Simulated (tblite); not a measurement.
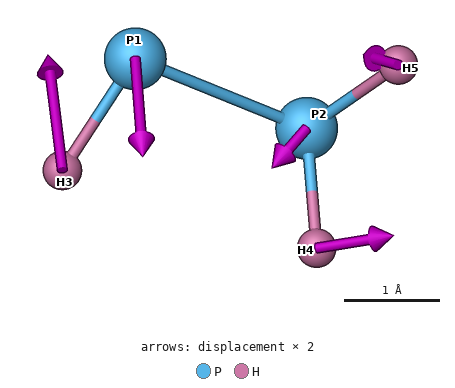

A relaxation of P2H3 (charge −1). The starting structure is drawn; purple arrows show the displacements, magnified 2 times. The two geometries are superimposed by the best rigid fit.

The picture is a ball-and-stick view, seen at a tilt.

Theory: tblite 0.8.0, GFN2-xTB geometry optimisation, gas phase. 

Q: Describe the change and its energy.

A: The energy falls by 34.3 kJ/mol in 33 geometry steps. The largest move after the best rigid fit is that of H3, 0.74 Å. By element the largest moves are H 0.74 Å, P 0.65 Å. Some distances before and after: P1–P2 2.197 → 2.087 Å, P1–H3 1.422 → 1.370 Å, P2–H5 1.426 → 1.401 Å, P2–H4 1.418 → 1.400 Å. Bond angles that change, for instance: H4–P2–H5 96.3° → 88.6°, P2–P1–H3 95.3° → 90.4°, P1–P2–H4 98.5° → 101.8°. Among other motions, groups turn about P1–P2 by about 80°.

Cost: the GFN2-xTB geometry optimisation behind this (5 atoms in its input) took 0.14 s of wall time on one thread of Arm Neoverse N1, with a peak memory of 0.18 GiB. The host was shared with other jobs.
